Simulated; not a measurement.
C$_{2}$H$_{11}$BO$_{2}$Si

```yaml
atoms:
  - { symbol: C, position_ang: [-0.6808, 2.4757, 0.5664] }
  - { symbol: C, position_ang: [-0.3155, -2.4962, -0.4088] }
  - { symbol: B, position_ang: [-0.3038, -0.9953, 0.0966] }
  - { symbol: O, position_ang: [-0.2189, 0.0041, -0.9019] }
  - { symbol: O, position_ang: [-2.0424, -0.7714, 0.6431] }
  - { symbol: Si, position_ang: [0.3681, 1.5446, -0.6886] }
  - { symbol: H, position_ang: [-0.3297, 3.5140, 0.6791] }
  - { symbol: H, position_ang: [-0.6174, 2.0027, 1.5605] }
  - { symbol: H, position_ang: [-1.7371, 2.5221, 0.2531] }
  - { symbol: H, position_ang: [1.7899, 1.5270, -0.2260] }
  - { symbol: H, position_ang: [0.2903, 2.2368, -2.0090] }
  - { symbol: H, position_ang: [0.2338, -0.7424, 1.1729] }
  - { symbol: H, position_ang: [0.7073, -2.7714, -0.7177] }
  - { symbol: H, position_ang: [-0.6227, -3.2104, 0.3704] }
  - { symbol: H, position_ang: [-0.9581, -2.6400, -1.2947] }
  - { symbol: H, position_ang: [-2.0832, 0.1069, 1.0464] }
  - { symbol: H, position_ang: [-2.5104, -0.6811, -0.2002] }
```

Geometry: PBE0-D4/def2-SVP.

Theory: isolated molecule in a Gaussian basis; Kohn-Sham density functional theory, functional PBE0.

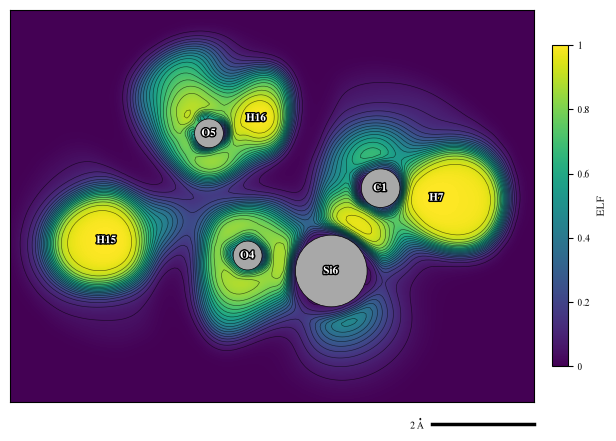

Figure 1. ELF on the plane of atoms Si6, C1 and H7. Grey discs cover the atomic cores.

> Read the bonding off the picture.

The plane passes through C, O, Si and H nuclei. Si–O (1.66 Å): the ELF peaks at about 0.85 between the atoms; a shared but strongly polarised pair. C–Si (1.88 Å): the ELF peaks at about 0.95 between the atoms: a shared electron pair. O–H (0.97 Å): the ELF climbs to about 1 towards the hydrogen, as it does in any bond to H: a covalent bond by its length. C–H (1.10 Å): the ELF climbs to about 1 towards the hydrogen; a covalent bond by its length. The ELF also peaks beside O4 and O5, away from the bonds: lone-pair regions.

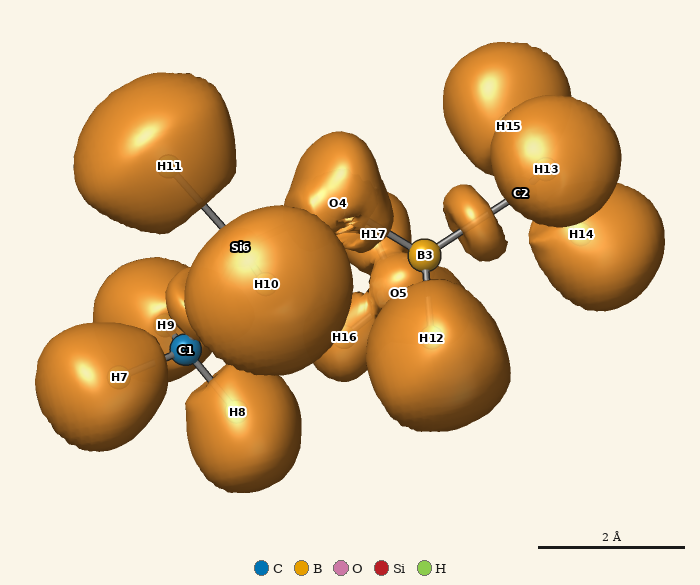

Figure 2. Isosurface of the ELF at 0.8 (orange), seen at an oblique angle. Core shells and regions of very low density are left out.

> Identify the bonds, lone pairs and shells in this picture.

The ELF exceeds this value in one region between bonded B–C atoms (shared pairs), one region between bonded C–Si atoms (shared pairs), nine regions around hydrogen nuclei, one region on O in which the atom's valence shell and bonds are merged and one joined region spread over several atoms (H, O), in which their bonds and any lone pairs are merged. Profiles from the grid: B–O (1.42 Å): the ELF peaks at about 0.90 between the atoms (a shared but strongly polarised pair). C–B (1.58 Å): the ELF peaks at about 1 between the atoms; localised, covalent bonding.

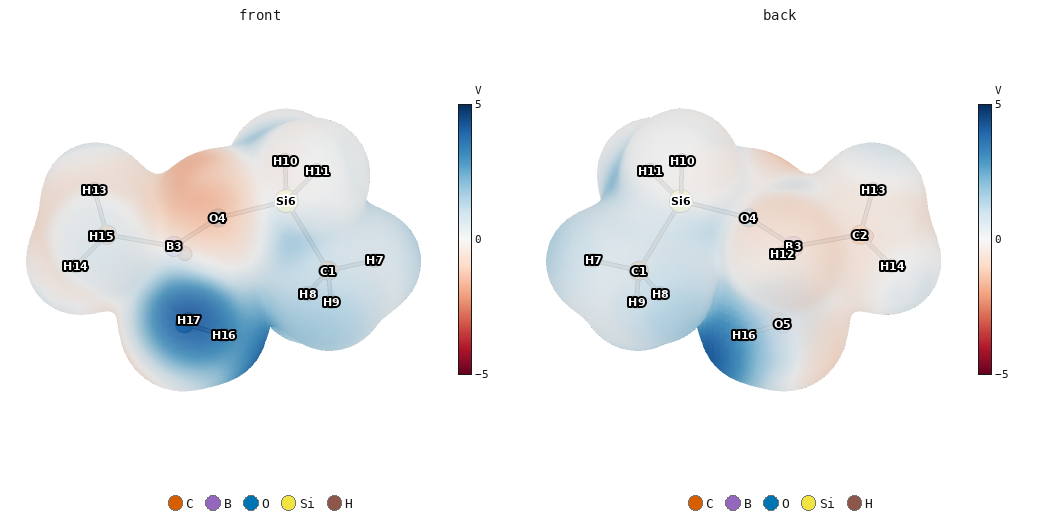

Figure 3. The electrostatic potential painted on the density surface at 0.004 e/bohr³, seen from the front and from behind; the colour scale runs from red (negative) to blue (positive).

> Where is the surface potential most negative and most positive?

The most negative region (about −1.6 V) lies over O4, the most positive (about +4.1 V) over H16 and H17. O4 is a likely acceptor of a hydrogen bond.

The run behind this (17 atoms in its input) needed 20 s of wall time on 2 threads of Arm Neoverse N1. Command: `dft run input.yaml --threads 2 --pin off --max-ram 6090MiB --events-out events.jsonl --progress --plain --runs-dir runs`. The host was shared, so the time is rough. The program was a development build.
